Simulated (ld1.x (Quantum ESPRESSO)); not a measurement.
# A TM potential for barium, from input to tests

Do these settings give a usable potential? It is generated, then checked for transferability, scattering, ghosts and hardness.

Method: ld1.x (Quantum ESPRESSO) 7.5, PBE, scalar-relativistic.

## 1. Starting point

The settings as typed:

- element: barium (Ba, Z = 56)
- type: norm-conserving Troullier–Martins (Kleinman–Bylander form)
- frozen core: [Xe]
- valence charge: 2
- reference configuration: 5d0 6s1.5 6p0 (charge +0.5)
- partial waves: 6s (bound): rc 3.75 bohr; 5d (bound, empty): rc 3.80 bohr; 4f channel at 0.05 Ry: rc 4.05 bohr; 6p (bound, empty): rc 3.65 bohr
- local potential: the p channel
- core correction: a·sin(br)/r model core inside 3.15 bohr

An earlier all-electron run gives the scale for the radii.

All-electron outer shells of the reference configuration (PBE, scalar-relativistic, ld1.x):

| shell | level (eV) | outermost node (bohr) | outermost maximum (bohr) |
| --- | --- | --- | --- |
| 5p | -21.42 | 0.86 | 1.67 |
| 6s | -5.34 | 1.96 | 4.00 |
| 5d | -4.43 | 1.00 | 2.43 |
| 6p | -3.05 | 2.34 | 5.08 |
| 4f | -0.98 | – | 0.83 |

## 2. The generation run

Input file Ba.in:

```
 &input
   title='Ba', zed=56., rel=1, dft='PBE', iswitch=3,
   config='[Xe] 4f-2 5d0 6s1.5 6p0',
   nld=4, rlderiv=4.40, eminld=-2.0, emaxld=5.0, deld=0.02
 /
 &inputp
   pseudotype=2, tm=.true., lloc=1,
   nlcc=.true., rcore=3.15,
   file_pseudopw='Ba.UPF', file_wfcaegen='ae.wfc', file_wfcncgen='nc.wfc', file_beta='beta', file_chi='chi'
 /
4
6S  1  0   1.50   0.00  3.75  3.75  0.0
5D  3  2   0.00   0.00  3.80  3.80  0.0
4F  4  3  -2.00   0.05  4.05  4.05  0.0
6P  2  1   0.00   0.00  3.65  3.65  0.0
 &test
   configts(1)='5d0 6s1.5 6p0'
 /
```

Started as:

```console
$ ld1.x < Ba.in > Ba.out
```

What the program wrote to Ba.out (without the banner and most projector matrices):

```text
     Program LD1 v.7.5
     --------------------------- All-electron run ----------------------------

     Ba
     scalar relativistic calculation

     atomic number is 56.00
     dft =PBE   lsd =0 sic =0 latt =0  beta=0.20 tr2=1.0E-14
     Exchange-correlation= PBE
                           (   1   4   3   4   0   0   0)
     mesh =1251 r(mesh) =  99.44933 a.u. xmin = -7.00 dx = 0.01250
     1 Ry =  13.60569312 eV, c = 137.03599908

     n l     nl                  e(Ry)          e(Ha)          e(eV)
     1 0     1S 1( 2.00)     -2738.7860     -1369.3930    -37263.0817
     2 0     2S 1( 2.00)      -433.0603      -216.5302     -5892.0860
     2 1     2P 1( 6.00)      -388.3375      -194.1687     -5283.6008
     3 0     3S 1( 2.00)       -91.5711       -45.7855     -1245.8878
     3 1     3P 1( 6.00)       -77.2354       -38.6177     -1050.8416
     4 0     4S 1( 2.00)       -18.1264        -9.0632      -246.6222
     4 1     4P 1( 6.00)       -13.5030        -6.7515      -183.7179
     3 2     3D 1(10.00)       -56.4214       -28.2107      -767.6518
     5 0     5S 1( 2.00)        -2.6733        -1.3366       -36.3716
     5 1     5P 1( 6.00)        -1.5742        -0.7871       -21.4178
     4 2     4D 1(10.00)        -6.7913        -3.3956       -92.4001
     5 2     5D 1( 0.00)        -0.3259        -0.1629        -4.4335
     6 0     6S 1( 1.50)        -0.3925        -0.1963        -5.3407
     6 1     6P 1( 0.00)        -0.2239        -0.1119        -3.0461

     final scf error:  9.2E-15 reached in  19 iterations

     Etot =  -16270.979487 Ry,   -8135.489744 Ha, -221377.953717 eV

     Ekin =   17177.394909 Ry,    8588.697455 Ha,  233710.363786 eV
     Encl =  -39360.232208 Ry,  -19680.116104 Ha, -535523.240672 eV
     Eh   =    6306.662150 Ry,    3153.331075 Ha,   85806.509848 eV
     Exc  =    -394.804339 Ry,    -197.402169 Ha,   -5371.586679 eV

     normalization and overlap integrals

     s(1S/1S) =  1.000000  <r> =   0.0256  <r2> =    0.0009  r(max) =   0.0164
     s(2S/2S) =  1.000000  <r> =   0.1097  <r2> =    0.0142  r(max) =   0.0930
     s(2P/2P) =  1.000000  <r> =   0.0962  <r2> =    0.0113  r(max) =   0.0742
     s(3S/3S) =  1.000000  <r> =   0.2919  <r2> =    0.0974  r(max) =   0.2657
     s(3P/3P) =  1.000000  <r> =   0.2899  <r2> =    0.0975  r(max) =   0.2591
     s(4S/4S) =  1.000000  <r> =   0.6739  <r2> =    0.5124  r(max) =   0.6217
     s(4P/4P) =  1.000000  <r> =   0.7155  <r2> =    0.5822  r(max) =   0.6535
     s(3D/3D) =  1.000000  <r> =   0.2666  <r2> =    0.0839  r(max) =   0.2148
     s(5S/5S) =  1.000000  <r> =   1.6379  <r2> =    3.0157  r(max) =   1.4728
     s(5P/5P) =  1.000000  <r> =   1.9166  <r2> =    4.1678  r(max) =   1.6689
     s(4D/4D) =  1.000000  <r> =   0.8003  <r2> =    0.7442  r(max) =   0.6957
     s(5D/5D) =  1.000000  <r> =   3.2931  <r2> =   12.9931  r(max) =   2.4282
     s(6S/6S) =  1.000000  <r> =   4.5411  <r2> =   23.1785  r(max) =   4.0034
     s(6P/6P) =  1.000000  <r> =   5.8213  <r2> =   38.1529  r(max) =   5.0766

     ------------------------ End of All-electron run ------------------------

     --------------------- Generating NC pseudopotential ---------------------

      Generating local pot.: lloc=1, matching radius rcloc =   3.6500

      Computing core charge for nlcc:

       r > 3.16 : true rho core
       r < 3.16 : rho core = a sin(br)/r    a=   0.57  b=   0.87

      Integrated core pseudo-charge :   2.51

      Wfc   6S  rcut= 3.761  Using Troullier-Martins method

      Wfc   5D  rcut= 3.761  Using Troullier-Martins method

      Wfc   4F  rcut= 4.054  Using Troullier-Martins method

     ------------------- End of pseudopotential generation -------------------

     [... the all-electron block is printed once more ...]


     Computing logarithmic derivative in   4.39698
     Computing logarithmic derivative in   4.39698
     Computing the partial wave expansion
     R is outside the sphere for l=    0 j= 0.00
       no projector for channel:   1
     R is outside the sphere for l=    2 j= 0.00
     R is outside the sphere for l=    3 j= 0.00

     ---------------------- Testing the pseudopotential ----------------------

     Ba
     scalar relativistic calculation

     atomic number is 56.00   valence charge is  2.00
     dft =PBE   lsd =0 sic =0 latt =0  beta=0.20 tr2=1.0E-14
     mesh =1251 r(mesh) =  99.44933 xmin = -7.00 dx = 0.01250

     n l     nl             e AE (Ry)        e PS (Ry)    De AE-PS (Ry)
     3 2     5D   1( 0.00)       -0.32586       -0.32586        0.00000
     1 0     6S   1( 1.50)       -0.39253       -0.39253        0.00000
     2 1     6P   1( 0.00)       -0.22389       -0.22389       -0.00000

     eps = 1.5E-15  iter =  3

     Etot =  -16270.979487 Ry,   -8135.489744 Ha, -221377.953717 eV
     Etotps =    -2.135567 Ry,      -1.067783 Ha,     -29.055867 eV

     Ekin =       0.211404 Ry,       0.105702 Ha,       2.876304 eV
     Encl =      -0.989677 Ry,      -0.494839 Ha,     -13.465247 eV
     Ehrt =       0.444665 Ry,       0.222333 Ha,       6.049981 eV
     Ecxc =      -1.592363 Ry,      -0.796181 Ha,     -21.665199 eV
     (Ecc =      -1.163301 Ry,      -0.581650 Ha,     -15.827512 eV)
     Epseu=      -0.209597 Ry,      -0.104798 Ha,      -2.851706 eV

     ---------------------- End of pseudopotential test ----------------------
```

Run time: 1.2 s. Hardware: 1 thread of Neoverse-V2, shared host. (Generation and the later configuration tests together.)

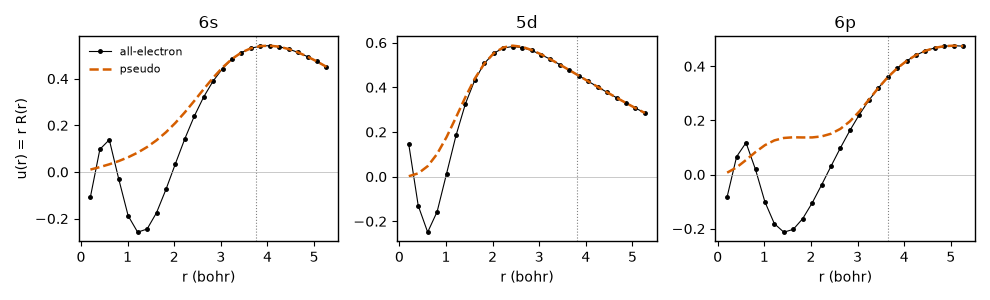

All-electron and pseudo partial waves (6s, 5d, 6p), with the matching radii dotted. The curves join 26 sampled radii, too few to resolve the innermost nodes.

## 3. Configuration tests

Input file Ba.test.in:

```
 &input
   title='Ba', zed=56., rel=1, dft='PBE', iswitch=2,
   config='[Xe] 4f-2 5d0 6s1.5 6p0'
 /
 &test
   file_pseudo='Ba.UPF', nconf=8,
   configts(1)='5d0 6s1.5 6p0',
   configts(2)='5d0 6s2 6p0',
   configts(3)='5d0 6s1 6p0',
   configts(4)='5d0 6s1 6p1',
   configts(5)='5d0.5 6s1.5 6p0',
   configts(6)='5d1 6s0 6p0',
   configts(7)='5d0 6s0 6p2',
   configts(8)='5d0 6s0 6p1'
 /
```

Started as:

```console
$ ld1.x < Ba.test.in > Ba.test.out
```

Ba.test.out, the pseudopotential blocks:

```text
     ---------------------- Testing the pseudopotential ----------------------

     Ba
     scalar relativistic calculation

     atomic number is 56.00   valence charge is  2.00
     dft =PBE   lsd =0 sic =0 latt =0  beta=0.20 tr2=1.0E-14
     mesh =1251 r(mesh) =  99.44933 xmin = -7.00 dx = 0.01250

     n l     nl             e AE (Ry)        e PS (Ry)    De AE-PS (Ry)
     3 2     5D   1( 0.00)       -0.32586       -0.32586       -0.00000
     1 0     6S   1( 1.50)       -0.39253       -0.39253        0.00000
     2 1     6P   1( 0.00)       -0.22389       -0.22389       -0.00000

     eps = 8.9E-15  iter =  3

     Etot =  -16270.979487 Ry,   -8135.489744 Ha, -221377.953717 eV
     Etotps =    -2.135567 Ry,      -1.067783 Ha,     -29.055867 eV

     Ekin =       0.211404 Ry,       0.105702 Ha,       2.876305 eV
     Encl =      -0.989677 Ry,      -0.494839 Ha,     -13.465247 eV
     Ehrt =       0.444665 Ry,       0.222333 Ha,       6.049982 eV
     Ecxc =      -1.592363 Ry,      -0.796181 Ha,     -21.665200 eV
     (Ecc =      -1.163301 Ry,      -0.581650 Ha,     -15.827512 eV)
     Epseu=      -0.209597 Ry,      -0.104798 Ha,      -2.851707 eV

     ---------------------- End of pseudopotential test ----------------------

     ---------------------- Testing the pseudopotential ----------------------

     Ba
     [...]
     n l     nl             e AE (Ry)        e PS (Ry)    De AE-PS (Ry)
     3 2     5D   1( 0.00)       -0.14835       -0.14739       -0.00096
     1 0     6S   1( 2.00)       -0.23738       -0.23711       -0.00028
     2 1     6P   1( 0.00)       -0.09137       -0.09158        0.00021

     eps = 3.7E-15  iter =  6

     Etot =  -16271.136493 Ry,   -8135.568246 Ha, -221380.089881 eV
     Etotps =    -2.292505 Ry,      -1.146253 Ha,     -31.191120 eV
     dEtot_ae =      -0.157005 Ry
     dEtot_ps =      -0.156938 Ry,   Delta E=      -0.000067 Ry

     [...]
     ---------------------- End of pseudopotential test ----------------------

     ---------------------- Testing the pseudopotential ----------------------

     Ba
     [...]
     n l     nl             e AE (Ry)        e PS (Ry)    De AE-PS (Ry)
     3 2     5D   1( 0.00)       -0.51980       -0.52154        0.00174
     1 0     6S   1( 1.00)       -0.55743       -0.55809        0.00066
     2 1     6P   1( 0.00)       -0.36654       -0.36753        0.00099

     eps = 3.2E-15  iter =  4

     Etot =  -16270.742401 Ry,   -8135.371201 Ha, -221374.727994 eV
     Etotps =    -1.898300 Ry,      -0.949150 Ha,     -25.827680 eV
     dEtot_ae =       0.237086 Ry
     dEtot_ps =       0.237267 Ry,   Delta E=      -0.000181 Ry

     [...]
     ---------------------- End of pseudopotential test ----------------------

     ---------------------- Testing the pseudopotential ----------------------

     Ba
     [...]
     n l     nl             e AE (Ry)        e PS (Ry)    De AE-PS (Ry)
     3 2     5D   1( 0.00)       -0.20816       -0.20959        0.00143
     1 0     6S   1( 1.00)       -0.27994       -0.28030        0.00036
     2 1     6P   1( 1.00)       -0.12773       -0.12782        0.00008

     eps = 7.2E-15  iter = 11

     Etot =  -16270.987348 Ry,   -8135.493674 Ha, -221378.060664 eV
     Etotps =    -2.143384 Ry,      -1.071692 Ha,     -29.162224 eV
     dEtot_ae =      -0.007861 Ry
     dEtot_ps =      -0.007817 Ry,   Delta E=      -0.000043 Ry

     [...]
     ---------------------- End of pseudopotential test ----------------------

     ---------------------- Testing the pseudopotential ----------------------

     Ba
     [...]
     n l     nl             e AE (Ry)        e PS (Ry)    De AE-PS (Ry)
     3 2     5D   1( 0.50)       -0.12135       -0.11804       -0.00330
     1 0     6S   1( 1.50)       -0.21974       -0.21930       -0.00044
     2 1     6P   1( 0.00)       -0.08168       -0.08264        0.00096

     eps = 8.4E-15  iter =  7

     Etot =  -16271.089625 Ry,   -8135.544812 Ha, -221379.452209 eV
     Etotps =    -2.244646 Ry,      -1.122323 Ha,     -30.539970 eV
     dEtot_ae =      -0.110137 Ry
     dEtot_ps =      -0.109080 Ry,   Delta E=      -0.001058 Ry

     [...]
     ---------------------- End of pseudopotential test ----------------------

     ---------------------- Testing the pseudopotential ----------------------

     Ba
     [...]
     n l     nl             e AE (Ry)        e PS (Ry)    De AE-PS (Ry)
     3 2     5D   1( 1.00)       -0.43498       -0.42859       -0.00639  !
     1 0     6S   1( 0.00)       -0.49762       -0.49585       -0.00177
     2 1     6P   1( 0.00)       -0.32008       -0.31992       -0.00016

     eps = 1.6E-17  iter =  7

     Etot =  -16270.692287 Ry,   -8135.346143 Ha, -221374.046153 eV
     Etotps =    -1.846216 Ry,      -0.923108 Ha,     -25.119052 eV
     dEtot_ae =       0.287201 Ry
     dEtot_ps =       0.289351 Ry,   Delta E=      -0.002150 Ry

     [...]
     ---------------------- End of pseudopotential test ----------------------

     ---------------------- Testing the pseudopotential ----------------------

     Ba
     [...]
     n l     nl             e AE (Ry)        e PS (Ry)    De AE-PS (Ry)
     3 2     5D   1( 0.00)       -0.26249       -0.26323        0.00074
     1 0     6S   1( 0.00)       -0.31598       -0.31516       -0.00082
     2 1     6P   1( 2.00)       -0.15757       -0.15712       -0.00044

     eps = 9.4E-15  iter = 15

     Etot =  -16270.832147 Ry,   -8135.416073 Ha, -221375.949044 eV
     Etotps =    -1.988072 Ry,      -0.994036 Ha,     -27.049100 eV
     dEtot_ae =       0.147341 Ry
     dEtot_ps =       0.147495 Ry,   Delta E=      -0.000154 Ry

     [...]
     ---------------------- End of pseudopotential test ----------------------

     ---------------------- Testing the pseudopotential ----------------------

     Ba
     [...]
     n l     nl             e AE (Ry)        e PS (Ry)    De AE-PS (Ry)
     3 2     5D   1( 0.00)       -0.57754       -0.57354       -0.00400
     1 0     6S   1( 0.00)       -0.60009       -0.59616       -0.00393
     2 1     6P   1( 1.00)       -0.40920       -0.40743       -0.00176

     eps = 5.7E-16  iter =  9

     Etot =  -16270.551345 Ry,   -8135.275673 Ha, -221372.128542 eV
     Etotps =    -1.708339 Ry,      -0.854170 Ha,     -23.243139 eV
     dEtot_ae =       0.428142 Ry
     dEtot_ps =       0.427228 Ry,   Delta E=       0.000915 Ry

     [...]
     ---------------------- End of pseudopotential test ----------------------
```

The tests as a table, with energies relative to 5d0 6s1.5 6p0.

| valence configuration | charge | ΔE all-electron (eV) | error AE − PS (meV) |
| --- | --- | --- | --- |
| 5d0 6s2 6p0 | 0 | -2.136 | -0.9 |
| 5d0 6s1 6p0 | +1 | 3.226 | -2.5 |
| 5d0 6s1 6p1 | 0 | -0.107 | -0.6 |
| 5d0.5 6s1.5 6p0 | 0 | -1.498 | -14 |
| 5d1 6s0 6p0 | +1 | 3.908 | -29 |
| 5d0 6s0 6p2 | 0 | 2.005 | -2.1 |
| 5d0 6s0 6p1 | +1 | 5.825 | +12 |

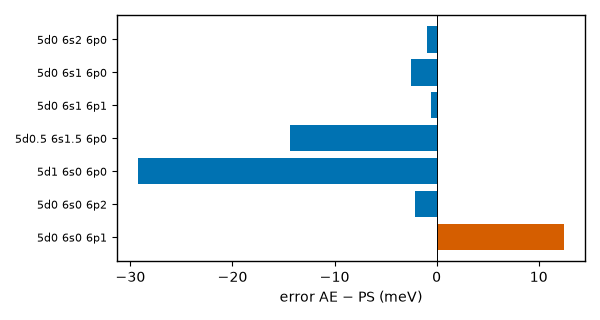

Error of the potential in each test configuration.

## 4. Scattering by logarithmic derivatives

Taken from the files of the generation run. The phase is arctan(r·u′/u) with u = r·R, unwrapped, with energies in Ry. A pole is an energy at which the radial function vanishes at the test radius. The pseudo phase is shifted by a multiple of π to meet the all-electron one at the reference energy. Levels narrower than the energy grid can be missing from the poles. The last column is the largest difference on the grid between −1 and +1 Ry.

| channel | radius (bohr) | reference (Ry) | poles AE | poles PS | window around the reference with phases within 0.05 rad (Ry) | largest difference near zero (rad) |
| --- | --- | --- | --- | --- | --- | --- |
| s | 4.40 | -0.39 | 0.37, 3.66 | 0.37, 3.12 | below 1.7 | 0.004 |
| p | 4.40 | -0.22 | -1.55, 0.98, 4.45 | 0.29, 1.79, 4.90 | -1.4 to -0.1 | 2.910 |
| d | 4.40 | -0.33 | -0.11, 2.16 | -0.10, 3.04 | below 0.3 | 1.122 |
| f | 4.40 | 0.05 | -0.03, 1.44, 4.01 | -0.01, 2.47 | 0.0 to 0.2 | 1.397 |

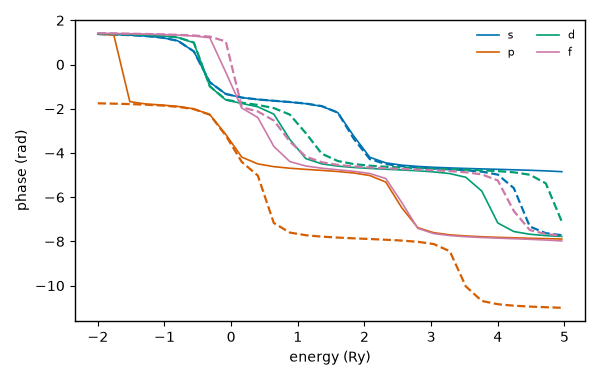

All-electron (solid) and pseudo (dashed) phases against energy.

## 5. Cutoff and ghost test in a Bessel basis

This step uses the generator's waves and projectors in a separate script. Basis: spherical Bessel functions vanishing at 20 bohr, q² up to the cutoff; potential fixed at the reference.

All-electron valence levels (Ry): 6s -0.3925, 5d -0.3259, 6p -0.2239. The lowest levels of each channel (Ry) by cutoff; the last column sums, over occupied levels, occupation times the distance from the level at 400 Ry. A positive value at high cutoff is not a bound level.

```
cutoff (Ry)     s #1     s #2     d #1     f #1     p #1  Σ f·Δε (mRy)
          6  -2.5126  -0.3921  -0.2943   0.0029  -0.2200           0.6
          8  -2.5577  -0.3925  -0.3216   0.0029  -0.2229           0.1
         10  -2.5602  -0.3925  -0.3252   0.0029  -0.2236           0.1
        400  -2.5676  -0.3925  -0.3259  -0.0340  -0.2239           0.0
```

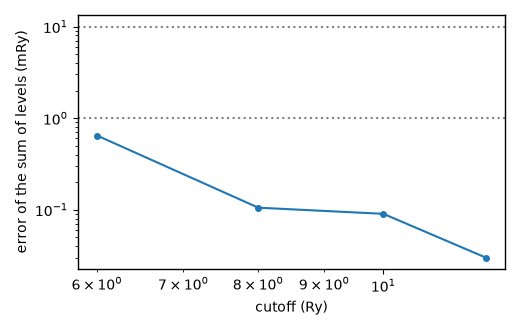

Occupation-weighted error of the valence levels against the cutoff; the dotted lines mark 10 and 1 mRy.

The sum stays within 10 mRy from 6 Ry or less and within 1 mRy from 6 Ry or less. The sum leaves out empty levels, which can need more. Ghost test: ghost state, bound below the all-electron valence or empty levels of the same l: s at -34.9 eV.

## 6. Summary of results

| quantity | value |
| --- | --- |
| cutoffs for 10 and 1 mRy, occupied levels | 6 Ry or less and 6 Ry or less |
| bound ghosts | s at -34.93 eV |
| largest test error (AE − PS) | -29 meV, for 5d1 6s0 6p0 |
| largest phase difference near zero energy, channels read | 2.910 rad |

In words: It has a bound ghost (s), a state that the atom doesn't have, and that rules the file out. Close by lies the frozen 5s level (-36.4 eV). The worst unpolarised test, 5d1 6s0 6p0, is off by 29 meV on 3.9 eV; by total energies transferability rates as fair. The potential is soft on the atom at that tolerance: the looser tolerance needs 6 Ry or less. That counts occupied waves only; other projectors can need more. Of the channels read, p scatters worst near zero energy, by up to 2.91 rad. A step near π is an extra or missing state, not a misfit of shape. The pseudo curves have a pole with no partner nearby in the atom's: p at 0.29 Ry. At positive energy that is a spurious or a displaced resonance. These are tests on the free atom; a crystal test is still owed.
